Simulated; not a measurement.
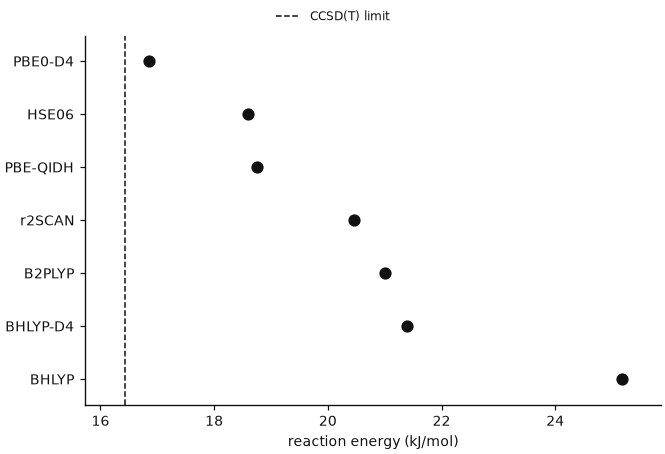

Electronic reaction energy of CH₄ClFGe ([CH3][GeH]([F])[Cl]) + H₂Se ([SeH2]) → CH₅FGeSe ([CH3][GeH]([F])[SeH]) + HCl (Cl) (SMILES in brackets) at several levels (functionals in def2-TZVPP unless a basis is named), isolated molecules at PBE0-D4 triple-zeta geometries, minima by their frequencies, no zero-point or thermal terms. The line is frozen-core CCSD(T) at the basis limit (MP2 extrapolated from triple and quadruple zeta, plus CCSD(T) less MP2 in a smaller set). PBE-QIDH and B2PLYP hold a correlation term that converges slowly with the basis, so part of the distance to the limit is basis error. No dispersion term is added to HSE06, PBE-QIDH, r2SCAN, B2PLYP and BHLYP.

Q: Which level comes closest to the line (CCSD(T) limit), and which misses most?

A: Closest PBE0-D4 (16.8 kJ/mol), against 16.4 kJ/mol; farthest BHLYP (25.2 kJ/mol).

Q: What do zero-point energy and temperature add?

A: Zero-point change 0.0 kJ/mol; at 298.15 K and 1 bar the CCSD(T) limit plus thermal terms gives an enthalpy of reaction of 17.8 and a free energy of 19.7 kJ/mol (harmonic PBE0-D4 modes, ideal gas).

Caveats: no scalar relativity up to krypton; outer-core shells are correlated without core-valence functions, which makes the correlated values less sure.
